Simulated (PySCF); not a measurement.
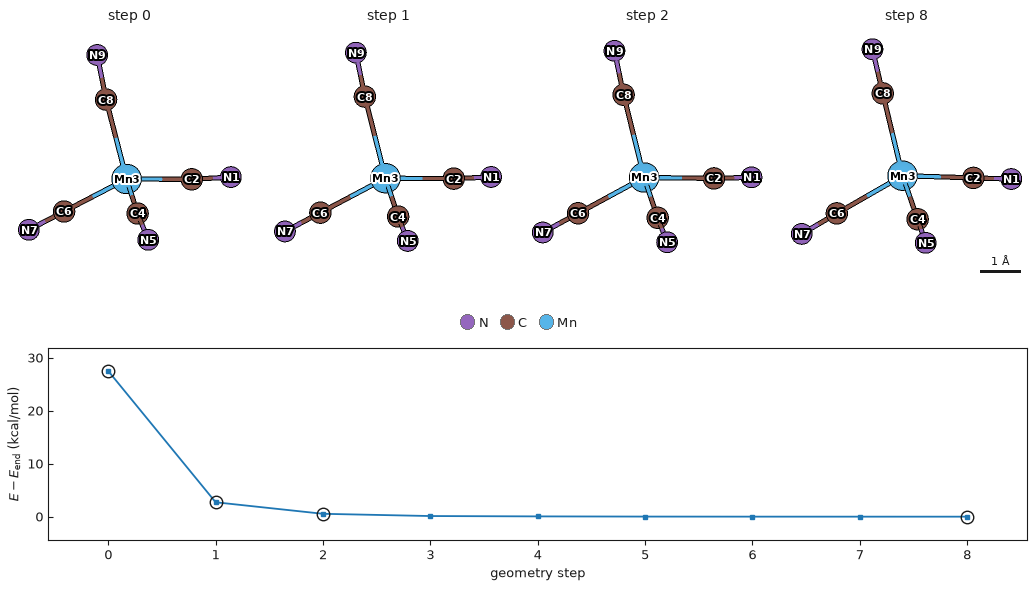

Frames of a relaxation of MnC4N4 (charge −2, multiplicity 6), marked on the history of the run. A ball-and-stick model, seen from a free direction.

The start comes from GFN2-xTB. Its atoms were then displaced at random by about 0.03 Å.

Theory: PBE0-D3(BJ)/def2-SVP geometry optimisation, gas phase (PySCF 2.14.0, density-fitted response routines). 

### Describe the path.

Over 8 geometry steps the energy falls by 27.5 kcal/mol. The largest move after the best rigid fit is that of C4, 0.24 Å. Largest moves by element: C 0.24 Å, N 0.17 Å, Mn 0.09 Å. Near-neighbour distances that change, for instance: Mn3–C4 1.882 → 2.181 Å, C2–Mn3 2.014 → 2.180 Å, Mn3–C6 2.025 → 2.180 Å, Mn3–C8 2.099 → 2.182 Å. Among the angles between lasting bonds that change: Mn3–C8–N9 173.8° → 179.6°, C6–Mn3–C8 106.3° → 110.2°, C2–Mn3–C4 112.7° → 109.4°. The run took 3.9 min on 1 thread of AMD EPYC 9R45 96-Core Processor, with other jobs on the host. From step 0 to 1: C4 moves most (0.16 Å), energy −24.8 kcal/mol. From step 1 to 2: N5 moves most (0.06 Å), energy −2.18 kcal/mol. From step 2 to 8: C8 moves most (0.05 Å), energy −0.54 kcal/mol.

| step | E − E(0), kcal/mol |
| --- | --- |
| 0 | 0.00 |
| 1 | -24.77 |
| 2 | -26.95 |
| 3 | -27.37 |
| 4 | -27.44 |
| 5 | -27.47 |
| 6 | -27.49 |
| 7 | -27.49 |
| 8 | -27.49 |

Limits of the set-up: the basis has no diffuse functions, which an anion needs.
